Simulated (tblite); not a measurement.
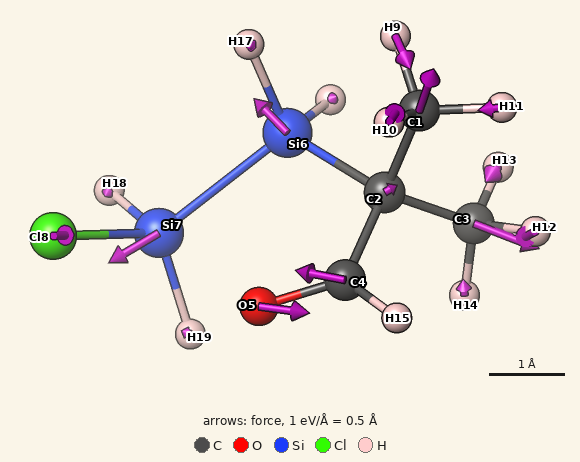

Starting geometry of C4H11ClOSi2 with the computed forces as purple arrows. A ball-and-stick model, seen at a tilt.

Theory: GFN2-xTB geometry optimisation, gas phase (tblite 0.8.0). 

What follows when this structure is relaxed?

Answer. It isn't relaxed: the largest force vector, on a C atom, is 1.93 eV/Å. The final displacements have little in common with the starting forces (cosine between the two patterns 0.18). After 164 geometry steps the energy has fallen by 79.7 kJ/mol. The atom that moves furthest after the best rigid fit is an H atom (1.32 Å). Largest moves by element: H 1.32 Å, Cl 0.80 Å, O 0.58 Å, Si 0.41 Å, C 0.38 Å. Near-neighbour distances that change, for instance: O–Si 2.704 → 3.042 Å, Si–Si 2.231 → 2.319 Å, C–Si 1.867 → 1.947 Å, Cl–Si 2.096 → 2.016 Å. Bond angles that change, for instance: C–C–Si 112.4° → 102.6°, Si–Si–H 108.0° → 116.0°, C–C–Si 104.9° → 112.1°. Among other motions, groups turn about C–C by about 70°, C–C by about 40°, C–Si by about 35°.

Time and hardware: the GFN2-xTB geometry optimisation behind this (19 atoms in its input) needed 4.7 s on one thread of Intel Xeon at 2.5 GHz, with a peak memory of 0.18 GiB. The host was shared with other jobs.
